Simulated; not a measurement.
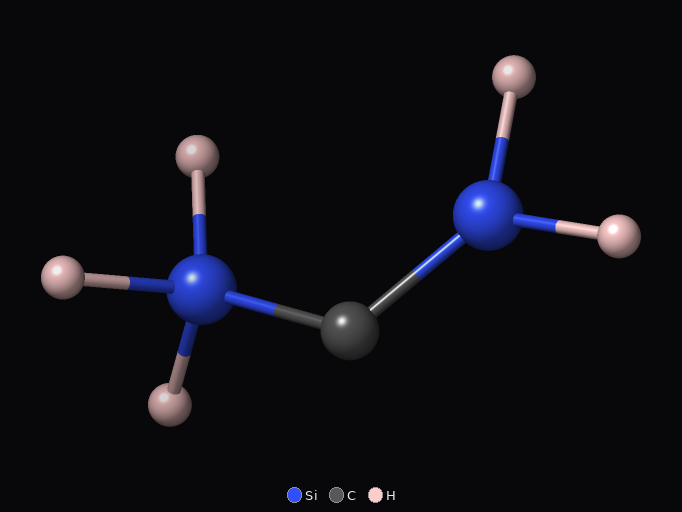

Charge −1, singlet. The geometry was computed by an optimisation with PBE-D4/def2-SVPD. No frequency run is at hand to confirm it as a minimum. Properties computed with RKS PBE-D4/def2-SVPD.

Computed properties:

The species is CH₅Si₂⁻.
- dispersion correction: −21.0 kJ/mol

The run behind this (8 atoms in its input) took 20 s of wall time on 2 threads of Arm Neoverse V1. The host was shared, so the time is rough. The program was a development build.
